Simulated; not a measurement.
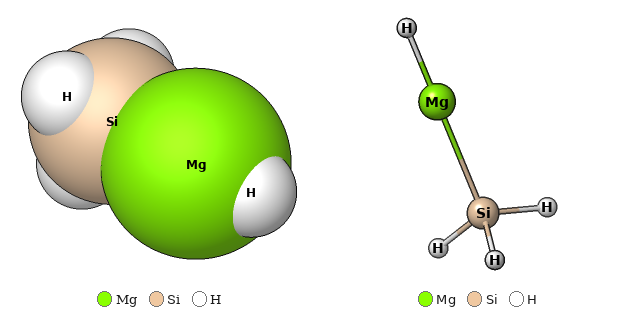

The same structure drawn twice, from different directions.

The computed structure is the end point of a PBE0-D4/def2-TZVP optimisation. No frequency run is at hand to confirm it as a minimum.

Question: Which formula does it have?

Answer: H4MgSi, 6 atoms: 4 hydrogen, 1 magnesium and 1 silicon.

Question: How many bonds of each kind are drawn?

Answer: 3 Si–H, 1 Mg–Si, 1 Mg–H.

Question: What is the point group of this geometry?

Answer: C3v.

Question: Name some functional groups or characteristic bonds that it holds.

Answer: Among them: Si–H bond.

Question: Give a SMILES string for it.

Answer: [MgH][SiH3]

The PBE0-D4/def2-TZVP relaxation behind this (6 atoms in its input) took 6.5 s (wall time) on 2 threads of Arm Neoverse V1. The host was shared with other jobs. The program was a development build.
